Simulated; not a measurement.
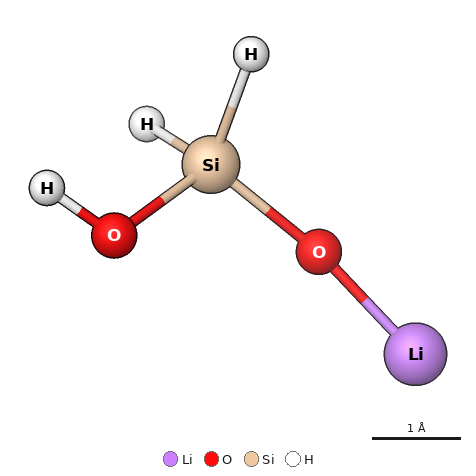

The picture shows the input geometry.

The calculation was set up as follows.

```yaml
crystal:
  periodic: [false, false, false]
  atoms:
    - {symbol: Li, position_ang: [-2.500798, 0.066973, -1.638081]}
    - {symbol: O, position_ang: [-1.106003, 0.294517, -0.848081]}
    - {symbol: Si, position_ang: [0.255917, 0.280949, 0.033211]}
    - {symbol: O, position_ang: [0.390657, -1.215665, 0.818226]}
    - {symbol: H, position_ang: [1.497880, 0.487963, -0.820189]}
    - {symbol: H, position_ang: [0.272785, 1.377839, 1.086861]}
    - {symbol: H, position_ang: [1.189561, -1.292577, 1.368056]}
basis:
  gaussian: {orbitals: def2-TZVP}
hamiltonian: {xc: pbe0, dispersion: d4}
relax: {f_tol: 0.005, max_steps: 200}
```

It was started with:

```sh
dft run in.yaml --threads 2 --pin off --events-out ev --progress --plain --max-ram 4352MiB
```

Result (its end):

```
mean field -12222.74024414 eV, -449.1774191014 hartree, gradient 1.8e-5 eV, S^2 0.000000; 1 other end points of the search recorded, 0 dependent functions left out
the calculation of the forces begins
reference -12222.74028045 eV, -449.1774204357 hartree; 18, 18 occupied and 113, 113 virtual orbitals, 831 factors
Total energy: -12222.83613654 eV, -449.1809430818 hartree
Atom 0 at    -2.461802    -0.049927    -1.558464 Å, force     0.002650     0.000756     0.001359 eV/Å
Atom 1 at    -1.059434     0.375853    -0.856131 Å, force    -0.001095    -0.000193    -0.000760 eV/Å
Atom 2 at     0.258205     0.311209     0.020592 Å, force     0.001018    -0.002045     0.002007 eV/Å
Atom 3 at     0.347891    -1.172655     0.770839 Å, force    -0.002897    -0.002332    -0.000960 eV/Å
Atom 4 at     1.505448     0.482406    -0.794942 Å, force     0.000153     0.000542    -0.001843 eV/Å
Atom 5 at     0.294269     1.362224     1.090213 Å, force    -0.001083     0.001636     0.000159 eV/Å
Atom 6 at     1.115422    -1.309112     1.327897 Å, force     0.001253     0.001637     0.000038 eV/Å
Dipole moment:    -1.059373    -0.233119    -0.571827 e Å
```

Timing: the PBE0-D4/def2-TZVP run behind this (7 atoms in its input) took 20 s (wall time) on 2 threads of Arm Neoverse V2. The host was shared with other jobs. The program was a development build.
